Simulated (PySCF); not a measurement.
Ionisation energy of neutral radium ([Rn] 7s² → [Rn] 7s). PySCF, aug-cc-pwCVTZ-X2C, spin-free X2C-1e, unrestricted single determinants, no spin-orbit coupling. Methods marked “subvalence” freeze 78 core electrons.

The results, method by method:

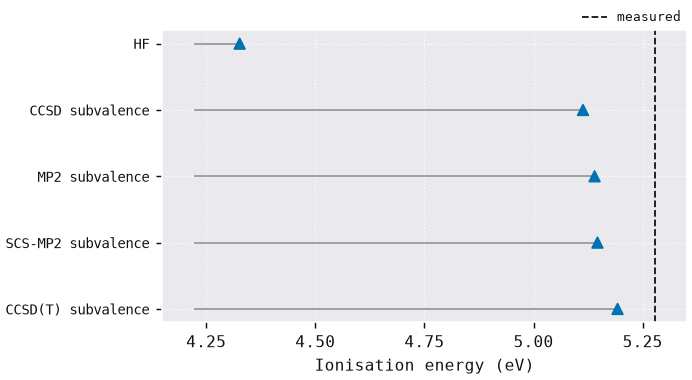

```csv
Method,Ionisation energy (eV)
HF,4.327
MP2 subvalence,5.140
SCS-MP2 subvalence,5.147
CCSD subvalence,5.113
CCSD(T) subvalence,5.193
```

The values run from 4.327 eV (HF) to 5.193 eV (CCSD(T) subvalence). The measured value is 5.278 eV; nearest to it come CCSD(T) subvalence (−0.086) and SCS-MP2 subvalence (−0.132), furthest HF (−0.952 eV).
